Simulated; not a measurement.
# Transmission over the surface Brillouin zone: Σ11(113) grain boundary in fcc Ir with Zr (substitutional)

Electrons pass Σ11(113) grain boundary in fcc Ir with Zr (substitutional) along the stacking direction (PBE). Each point is one wave vector in the plane, which is kept on the way through; one spin is counted, at the Fermi level. The mesh has 24 × 24 points. Spin–orbit coupling is left out. The cell repeats in the plane, so there is one such atom to every 12 Å².

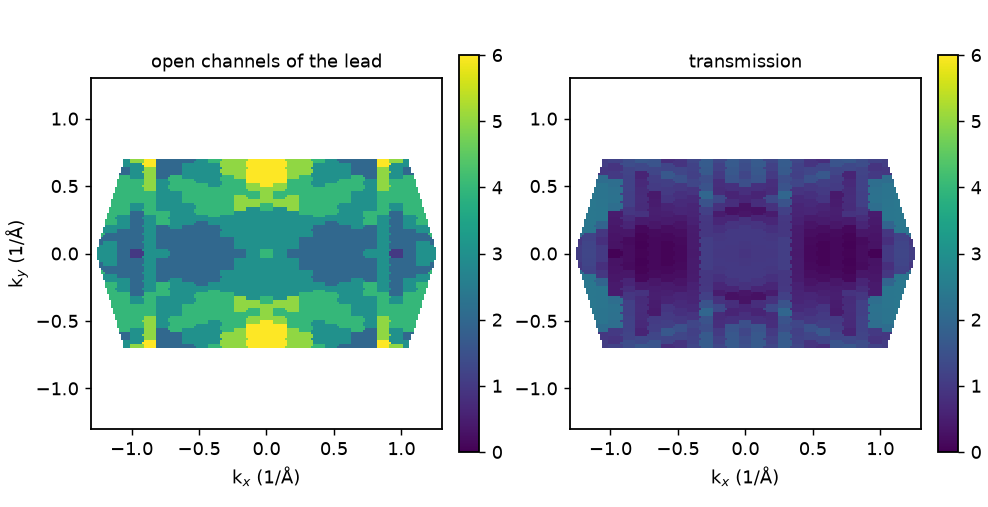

Averaged over the zone the lead offers 3.32 channels a cell and 0.97 passes, 29 %.

Unless a measurement is named, the values are calculated.

Cost of the run (SCF and transmission, PBE, ZrIr37, 38 atoms, k-mesh 10×10×1, cutoff 420 eV): 14 min of wall time on 4 threads of Arm Neoverse V2, shared host.
